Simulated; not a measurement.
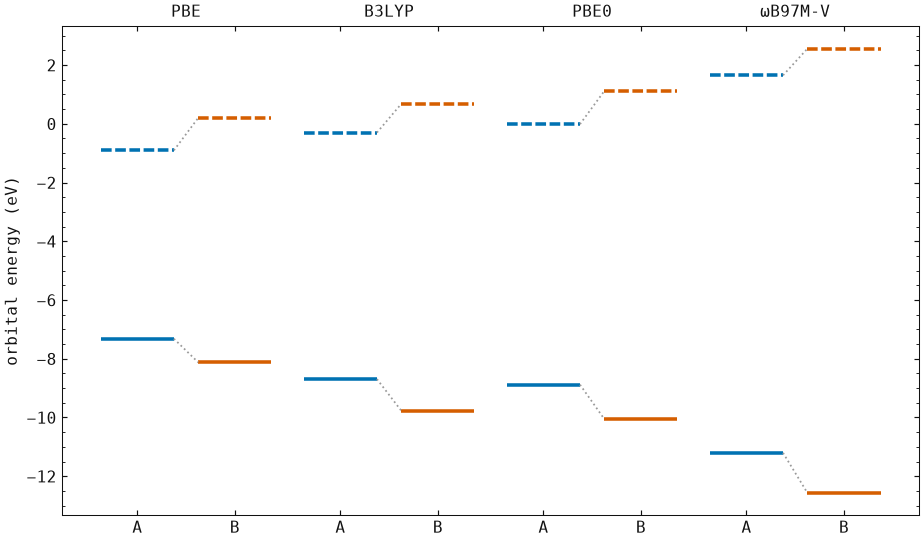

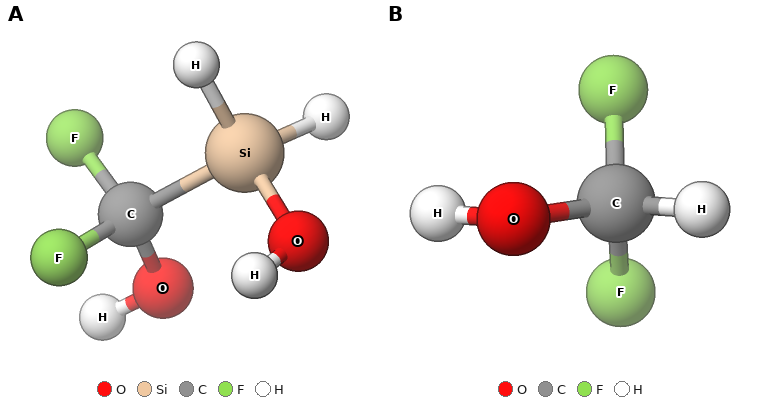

One change: A, CH₄F₂O₂Si (SMILES O[SiH2]C(O)(F)F), becomes B, CH₂F₂O (SMILES OC(F)F). SiH₃O (bound through Si) on C is replaced by H. HOMO (solid) and LUMO (dashed) computed in def2-TZVPP at PBE0-D4/def2-TZVP geometries, both minima by their frequencies, gas phase. Empty levels above zero depend strongly on the basis.

### What does the change do to HOMO and LUMO?

PBE: the HOMO falls by 0.81 eV, the LUMO rises by 1.11 eV, and the separation goes from 6.41 to 8.33 eV. B3LYP: the HOMO falls by 1.08 eV, the LUMO rises by 0.98 eV, and the separation goes from 8.39 to 10.45 eV. PBE0: the HOMO falls by 1.17 eV, the LUMO rises by 1.13 eV, and the separation goes from 8.87 to 11.17 eV. ωB97M-V: the HOMO falls by 1.37 eV, the LUMO rises by 0.91 eV, and the separation goes from 12.86 to 15.13 eV.

### Do the functionals agree on the effect?

They agree on the direction for both levels; the HOMO shift lies between −1.37 and −0.81 eV and the LUMO shift between 0.91 and 1.13 eV, while the separations themselves differ by up to 6.8 eV between functionals.

Note: one conformer of each flexible molecule.
